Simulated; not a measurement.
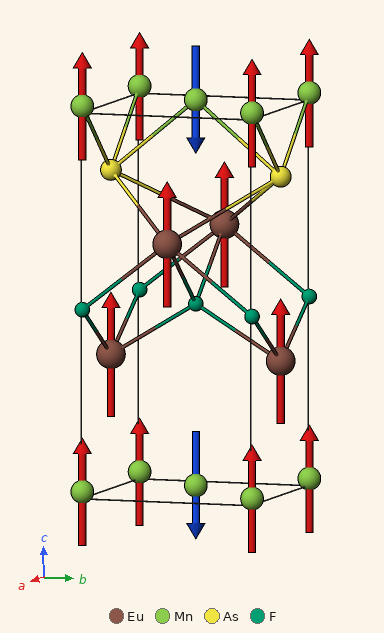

The figure gives a ball-and-stick picture of the atoms, viewed slightly off an axis. One simulation cell is framed, with atoms on its boundary repeated. Arrows are the site magnetic moments above 0.25 μB (those induced on non-metal atoms are left out); longer means larger, and red and blue are up and down (without spin-orbit coupling the axis itself is arbitrary).

This is the lowest state found for Eu2Mn2AsF2. Results below were computed with DFT, PAW plane waves, PBE+U; the settings were 420 eV cutoff, k-grid 5×4×2, Fermi-Dirac smearing of 0.13 eV, U_eff = 5.18 eV on Eu f, U_eff = 3.72 eV on Mn d, collinear spins.

Question: What do the arrows say about the order?

Answer: Ferrimagnetic (within this cell). Site moments: 2 Eu +6.7 to +6.8 μB, 1 Mn +4.4 μB and 1 Mn −4.4 μB. The net spin moment of the whole cell is 14.1 μB, including what lies between the atoms and on sites without an arrow.

It goes back to a known structure type with an atom taken out, added or moved, with the atoms shaken. Atoms and cell were optimised with the program, DFT, PAW plane waves, PBE+U.

The run behind this (7 atoms in its input) needed 3.9 min (wall time) on 2 threads of Intel Xeon Platinum 8375C (Ice Lake), with a peak memory of 0.83 GiB. The command was `dft run input.yaml --threads 2 --pin off --max-ram 4096MiB --backend cpu --events-out ev --progress --plain --runs-dir out`. The host was shared, and the program was a development build.
